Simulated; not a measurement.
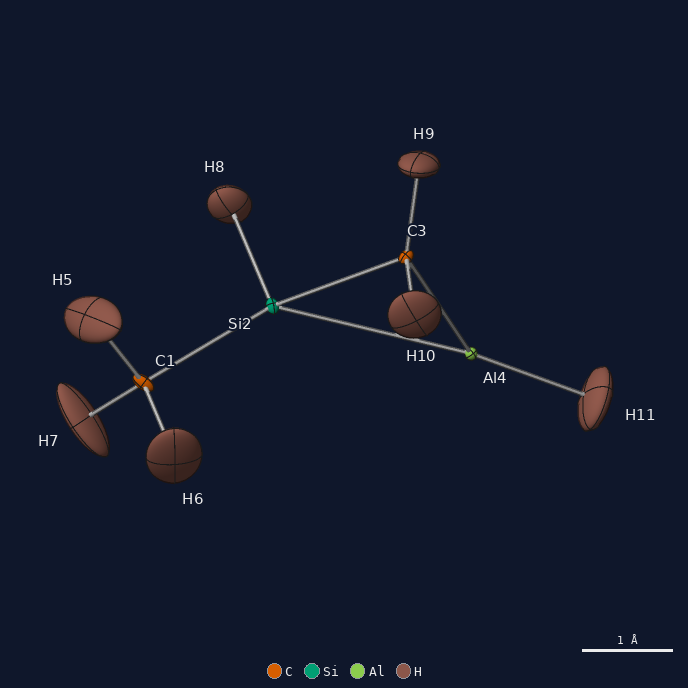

Displacement ellipsoids at the 50 % level, from the internal vibrations of the free molecule (harmonic, no overall translation or rotation; no half-axis is drawn under 0.075 Å). Vibrations computed with RKS PBE0-D4/def2-TZVP. Temperature: 200 K.

**Which atom has the largest mean-square displacement?**

H5, with U_eq = 0.0462 Å².

**Does H7 move more along its bond or across it?**

Across it: the root-mean-square amplitude is 0.091 Å along the bond and up to 0.315 Å across, since bending and torsion are softer than stretching.

Give the displacement parameters, one line for each set of equivalent atoms.

| atom | U_eq (Å²) | rms amplitudes (Å) |
| --- | --- | --- |
| C1 | 0.0042 | 0.037, 0.056, 0.090 |
| Si2 | 0.0023 | 0.026, 0.043, 0.066 |
| C3 | 0.0024 | 0.041, 0.041, 0.061 |
| Al4 | 0.0012 | 0.024, 0.027, 0.049 |
| H5 | 0.0462 | 0.097, 0.174, 0.314 |
| H6 | 0.0458 | 0.085, 0.204, 0.298 |
| H7 | 0.0442 | 0.089, 0.161, 0.315 |
| H8 | 0.0238 | 0.101, 0.155, 0.192 |
| H9 | 0.0236 | 0.087, 0.151, 0.201 |
| H10 | 0.0300 | 0.083, 0.192, 0.215 |
| H11 | 0.0390 | 0.098, 0.192, 0.266 |

Time and hardware: the PBE0-D4/def2-TZVP vibrational analysis behind this (11 atoms in its input) took 2.3 min on 2 threads of AMD EPYC 9B14. Launch command: `dft run in.yaml --threads 2 --pin off --events-out ev --progress --plain --max-ram 4352MiB`. The host was shared, so the time is rough. The program was a development build.
